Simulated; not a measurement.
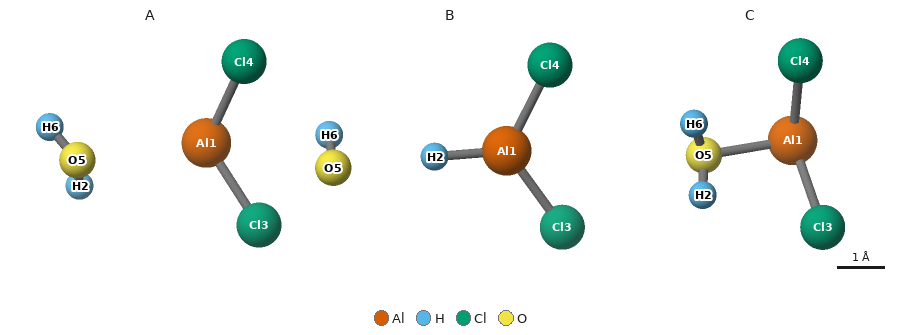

3 geometries from one relaxation of AlH2OCl2 (multiplicity 2), in shuffled order. The picture is a ball-and-stick view, seen at a tilt.

The run was meant to prepare an end point of a later path (reaction) calculation, from a guessed geometry; whether the relaxed structure still is that end point isn't judged here.

These are results of UKS PBE0/def2-SVP, not measurements. Set-up: collinear spin; force threshold 0.03 eV/Å; at most 50 steps.

Put them in the order of the run, from the start to the converged end.

Answer. B, A, C. They are steps 0, 18, 34, at +2.650 eV, +0.859 eV relative to the last. The atom that moves furthest after the best rigid fit is O5 (1.66 Å). Largest moves by element: O 1.66 Å, H 1.60 Å, Cl 1.09 Å, Al 0.92 Å. Near-neighbour distances that change, for instance: Al1–O5 3.771 → 2.018 Å, H2–O5 2.209 → 0.972 Å, Al1–H2 1.564 → 2.485 Å, Al1–Cl3 2.090 → 2.159 Å. New bonds form, among them: Al1–O5 (3.77 → 2.02 Å), H2–O5 (2.21 → 0.97 Å). Bonds break, among them: Al1–H2 (1.56 → 2.48 Å). Bond angles that change, for instance: Cl3–Al1–Cl4 118.2° → 115.6°. Over 29 accepted moves (34 points after the start) the energy falls by 2.650 eV. Largest force component: 0.15 eV/Å at the start, 0.019 eV/Å at the end. The line search rejected the trial steps at points 1, 8, 15, 29, 32 of the run, counted from 0.

Limits of the set-up: the start holds two separate molecules, 2.2 Å apart at their closest, whose relative position is a soft coordinate and is computed without a dispersion correction.

The PBE0/def2-SVP relaxation behind this (6 atoms in its input) took 95 s (wall time) on 2 threads of Arm Neoverse V1, with a peak memory of 0.24 GiB. The command was `dft run input.yaml --threads 2 --pin off --max-ram 3072MiB --backend cpu --events-out ev --progress --plain --runs-dir out`. The host was shared, and the program was a development build.
